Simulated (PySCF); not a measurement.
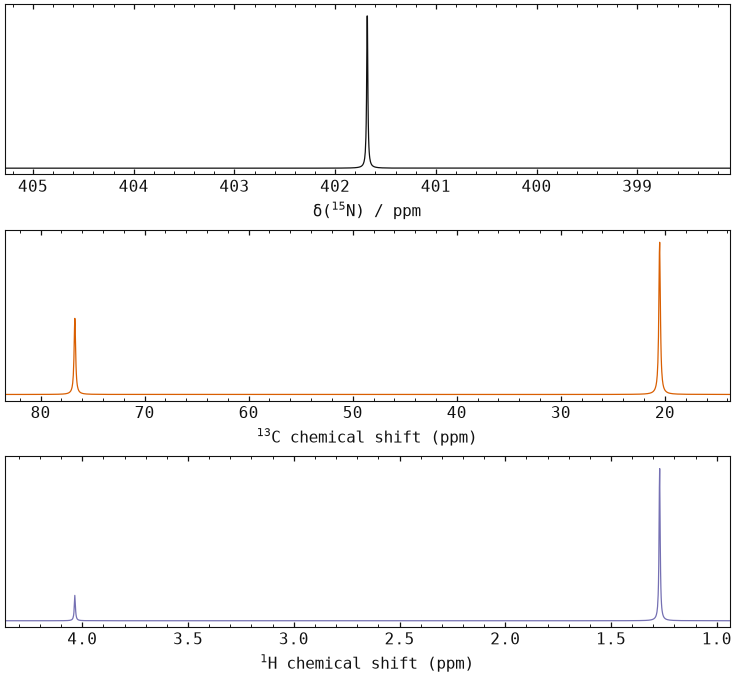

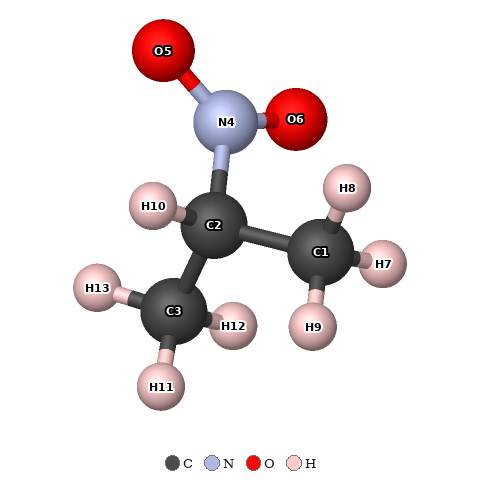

Spectrum and numbered structure of C₃H₇NO₂, SMILES CC(C)[N+](=O)[O-]. GIAO shifts, PBE0/def2-SVP, PySCF 2.14.0, at a PBE0-D3(BJ)/def2-SVP geometry (no frequency check), against NH₃ for ¹⁵N, TMS for ¹³C and TMS for ¹H computed at the same level (¹⁵N: a single molecule, while the usual scales start at liquid NH₃ or nitromethane; multiply bonded nitrogen can come out tens of ppm too deshielded). Gas phase, fully decoupled, line heights follow the number of nuclei, widths are arbitrary (no quadrupolar broadening); values of one conformer, averaged over nuclei that symmetry, rotation about single bonds or inversion at nitrogen exchange, these motions taken as fast; other conformers aren't averaged in.

**Where does the ¹⁵N line lie?**

At 401.7 ppm (N4).

**Assign the ¹³C signals to the numbered atoms.**

```tsv
δ (ppm)	nuclei	atoms
76.7	1	C2
20.5	2	C1, C3
```

**Assign the ¹H signals to the numbered atoms.**

```csv
δ (ppm),nuclei,atoms
4.04,1,H10
1.27,6,"H7, H8, H9, H11, H12, H13"
```

The PBE0/def2-SVP NMR shielding run behind this (13 atoms in its input) needed 9.7 s (wall time) on one thread of Arm Neoverse V1, with a peak memory of 0.7 GiB. The host was shared, so the time is rough.
